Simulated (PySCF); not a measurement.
Atomic calculation for Mn⁺

Mn⁺, configuration 1s2 2s2 2p6 3s2 3p6 3d5 4s1, multiplicity 7. Computed at this level: unrestricted M06-L, 6-31G*, non-relativistic, point nucleus (PySCF).

**Input**
```python
from pyscf import gto, scf, dft, mp, cc
import basis_set_exchange as bse
mol = gto.M(atom="Mn 0 0 0", charge=1, spin=6, symmetry="D2h",
            basis=gto.basis.parse(bse.get_basis("6-31G*", elements=["Mn"], fmt="nwchem", header=False)))
mf = dft.UKS(mol, xc="M06L")
mf.irrep_nelec = {'Ag': (6, 3), 'B1g': (1, 0), 'B2g': (1, 0), 'B3g': (1, 0), 'B1u': (2, 2), 'B2u': (2, 2), 'B3u': (2, 2)}
mf.kernel()
```

The script is an equivalent of what the driver set up; the driver started from orbitals of its own, so the log can be shorter than this script's would be, and it computed the properties (radii, ⟨L²⟩, response) afterwards. It also set what the script leaves out: ang = 14. It held the occupations shell by shell, which the script's counts by irreducible representation don't always enforce.

Hardware: 1 thread of Arm Neoverse V1, 23 GiB of memory available, shared host.

Launched within a batch (the task file carries these settings):
```bash
OMP_NUM_THREADS=1 python <driver script> TASK.json OUT
```

**Output (extracts)**
```
damping factor = 0
level_shift factor = 0
DIIS = <class 'pyscf.scf.diis.CDIIS'>
diis_start_cycle = 1
diis_space = 10
diis_damp = 0
SCF conv_tol = 1e-09
SCF conv_tol_grad = None
number electrons alpha = 15  beta = 9
XC functionals = M06L
    Y. Zhao and D. G. Truhlar.,  J. Chem. Phys. 125, 194101 (2006)
    Y. Zhao and D. G. Truhlar.,  J. Chem. Phys. 125, 194101 (2006)
    Y. Zhao and D. G. Truhlar.,  Theor. Chem. Acc. 120, 215 (2008)
cycle= 1 E= -1150.51417108431  delta_E= -0.00142  |g|= 0.00276  |ddm|= 0.216
cycle= 2 E= -1150.51417457343  delta_E= -3.49e-06  |g|= 0.00151  |ddm|= 0.0058
cycle= 3 E= -1150.51417525222  delta_E= -6.79e-07  |g|= 0.000358  |ddm|= 0.00138
cycle= 4 E= -1150.51417529995  delta_E= -4.77e-08  |g|= 4.6e-06  |ddm|= 0.000237
cycle= 5 E= -1150.51417529995  delta_E= -7.28e-12  |g|= 3.54e-08  |ddm|= 2.61e-06
converged SCF energy = -1150.51417529995  <S^2> = 12.000312  2S+1 = 7.0000893
```

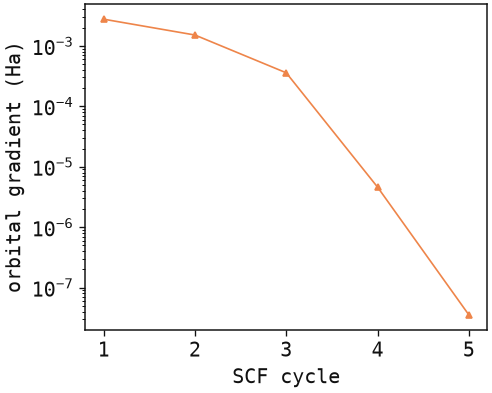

**Figure 1.** Convergence: orbital gradient against the SCF cycle. The residual falls at every step. It goes from 0.0028 to 3.5×10⁻⁸ in 5 steps.

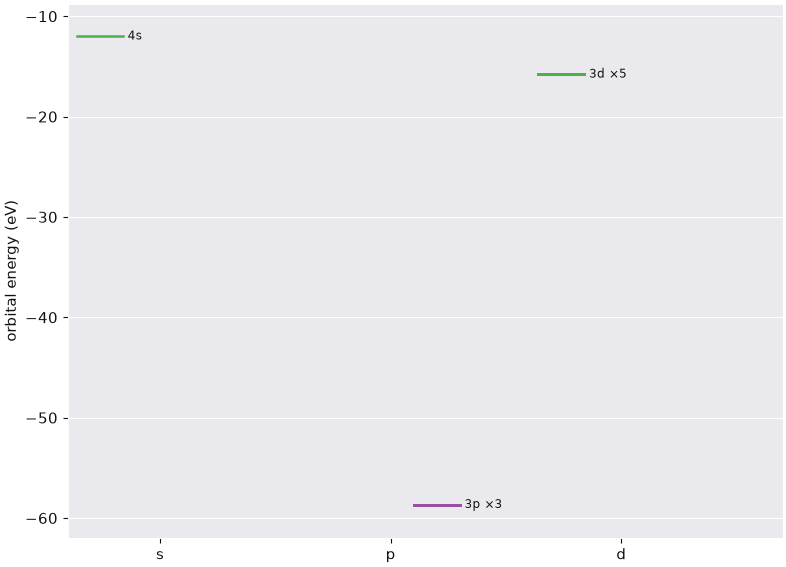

**Figure 2.** Orbital energies of the mean field, from the top down to −58.7 eV, by angular momentum, α spin at the left of each column and β at the right; ×n counts the orbitals under one label. The highest filled orbital is 4s α at −12.0 eV, the lowest empty one d β at −9.44 eV.

**Outcome**

```tsv
quantity	value
outcome	converged
total energy	−1150.5142 hartree
kinetic energy	1149.2368 hartree
⟨S²⟩	12.000
SCF iterations	5
```

**What is odd here**

One thing in this input was made odd on purpose: angular grid far too coarse. The program ran to the end. The state is spherical (⟨L²⟩ = 0), so a coarse angular grid should matter little or not at all here.

The PySCF run behind this took 0.07 s of wall time on one thread of Arm Neoverse V1. The machine was shared with other jobs, which can slow a run. Work shared with other runs, such as the integrals, isn't counted.
